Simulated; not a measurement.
# TiB4: one candidate of a structure search

Where does this trial cell of TiB4 go when cell and atoms are let free?

Method: DFT PBE, scalar-relativistic, plane waves, PAW.

1 further run of the same task is left out (it didn't finish).

### Step 1. Starting point

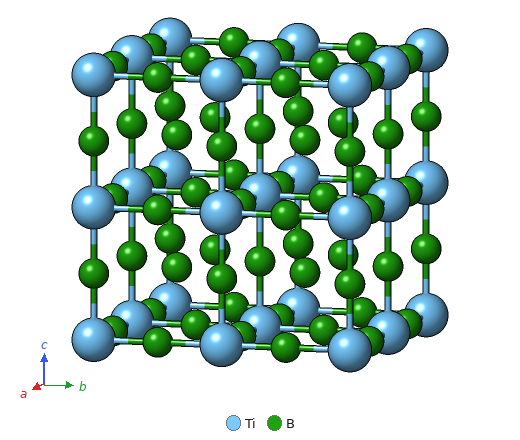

The starting structure, seen slightly off an axis (titanium blue, boron green). 2×2×2 cells are drawn. Atoms on the faces are drawn again on the opposite ones.

Coordinates:

```cif
data_structure
_symmetry_space_group_name_H-M 'Pm-3m'
_symmetry_Int_Tables_number 221
_cell_length_a 3.8144
_cell_length_b 3.8144
_cell_length_c 3.8144
_cell_angle_alpha 90.000
_cell_angle_beta 90.000
_cell_angle_gamma 90.000
_cell_volume 55.50
loop_
_atom_site_label
_atom_site_type_symbol
_atom_site_symmetry_multiplicity
_atom_site_Wyckoff_symbol
_atom_site_fract_x
_atom_site_fract_y
_atom_site_fract_z
_atom_site_occupancy
Ti1 Ti 1 a 0.00000 0.00000 0.00000 1
B1 B 3 d 0.50000 0.00000 0.00000 1
B2 B 1 b 0.50000 0.50000 0.50000 1
```

Recipe of the guess: random cell by space group and Wyckoff sites (Pm-3m, No. 221). Lengths come from tabulated atomic sizes and are only a guess.

### Step 2. The guess as it stands, on a coarse mesh

Contents of input.yaml:

```yaml
crystal:
  lattice:
    - [3.81441922, 0.0, 0.0]
    - [0.0, 3.81441922, 0.0]
    - [0.0, 0.0, 3.81441922]
  atoms:
    - { symbol: Ti, position: [0.0, 0.0, 0.0] }
    - { symbol: B, position: [0.5, 0.0, 0.0] }
    - { symbol: B, position: [0.0, 0.5, 0.0] }
    - { symbol: B, position: [0.0, 0.0, 0.5] }
    - { symbol: B, position: [0.5, 0.5, 0.5] }
basis:
  ecutwfc: 420
kpoints:
  mp_grid: { grid: [4, 4, 4] }
hamiltonian:
  xc: pbe
scf:
  occupations: { method: gaussian, width: 0.1 }
  lower_state_search: "off"
output:
  forces: true
  stress: true
  eigenvalues: true
```

Launch:

```bash
$ dft run input.yaml --threads 1 --pin off --max-ram 2560MiB --backend cpu --events-out ev --progress --plain --runs-dir out
```

The log of the run, cut to the lines that bear on the results:

```text
[...]
SCF converged after 6 iterations
Free energy (F): -3109.605123 eV
[...]
E sigma→0 (E₀):  -3109.591796 eV
Entropy (-TS):   -0.026654 eV (-5.331 meV/atom)
Fermi energy:    7.847389 eV
[...]
--- Forces (eV/Å), atoms counted from 1 ---
  atom   1  Ti    -0.00000000    -0.00000000    -0.00000000
  atom   2  B      0.00000000    -0.00000000     0.00000000
  atom   3  B      0.00000000    -0.00000000     0.00000000
  atom   4  B      0.00000000     0.00000000    -0.00000000
  atom   5  B      0.00000000    -0.00000000    -0.00000000
[...]
--- Stress (GPa, compression-positive) ---
       22.220892       0.000000       0.000000
        0.000000      22.220892       0.000000
        0.000000       0.000000      22.220892
  P = ⅓ Tr σ = 22.2209 GPa (222.209 kbar)
--- Band table (eV; the first three rows and the last of 10) ---
  k-point 0: bands = ["-46.4691", "-23.1350", "-23.1350", "-23.1350", "-2.4533", "3.2508", "3.2508", "5.8629", "5.8629", "5.8629", "6.5943", "10.1388", "10.1388", "10.1388", "11.4316", "11.4316", "11.4316"]
[...]
```

Wall time 0.92 s (1 thread of Arm Neoverse V1, shared host); peak memory 0.28 GiB.

The probe gives pressure 22.2 GPa, largest force 0.00 eV/Å, gap on this mesh none (metal). A cheap, loose relaxation comes first.

[end of part 1 of 3]
